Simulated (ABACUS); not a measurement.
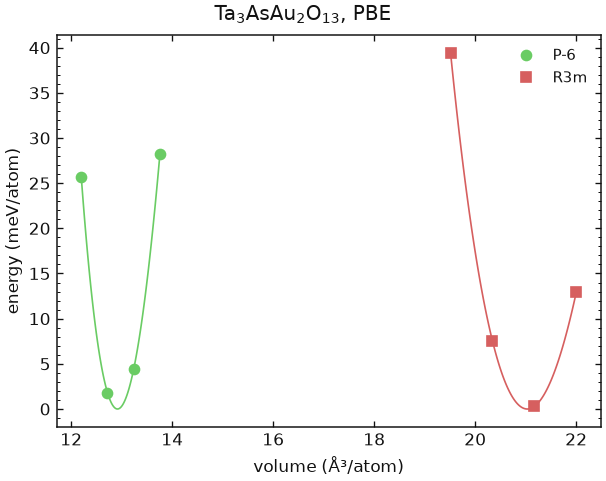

The plot gives the computed energy against volume, with one curve for each structure, for Ta₃AsAu₂O₁₃. Each energy curve has its own zero, so the curves don't rank the structures.

Computed with ABACUS 3.10.1: DFT in plane waves or numerical atomic orbitals with pseudopotentials, no spin polarisation; energies at scaled volumes of the given cell, shape and fractions fixed, counted from the fit's minimum, third-order Birch-Murnaghan fit. Level: PBE.

- occupations: Fermi–Dirac
- smearing width: 0.05 eV
- potentials: PseudoDojo NC SR 0.4.1 PBE standard

Settings that differ: P-6: density cutoff 4570 eV, wave cutoff 1140 eV, k mesh 4×4×2; R3m: density cutoff 5440 eV, wave cutoff 1360 eV, k mesh 3×3×3.

Tabulate the plotted points.

P-6:
```
volume (Å³/atom)  energy (meV/atom)
           12.20              25.70
           12.72               1.81
           13.24               4.43
           13.76              28.22
```

R3m:
```
volume (Å³/atom)  energy (meV/atom)
           19.51              39.43
           20.34               7.53
           21.17               0.29
           22.00              12.96
```

Limits of the calculation: home made orbitals (R3m); spin-orbit coupling left out, heavy elements; shape and atomic fractions are frozen while scaling, which makes layered, chain and framework solids too stiff.

Timing: 9 of the runs behind this (PBE equation of state; inputs of 19 atoms) took 29 s to 31 min of wall time each (median 6.2 min), on 8 MPI ranks of Intel Xeon Platinum 8488C (Sapphire Rapids). Launch command of the longest: `OMP_NUM_THREADS=1 mpirun -np 8 abacus > log`. The hosts were shared, so the times are rough.
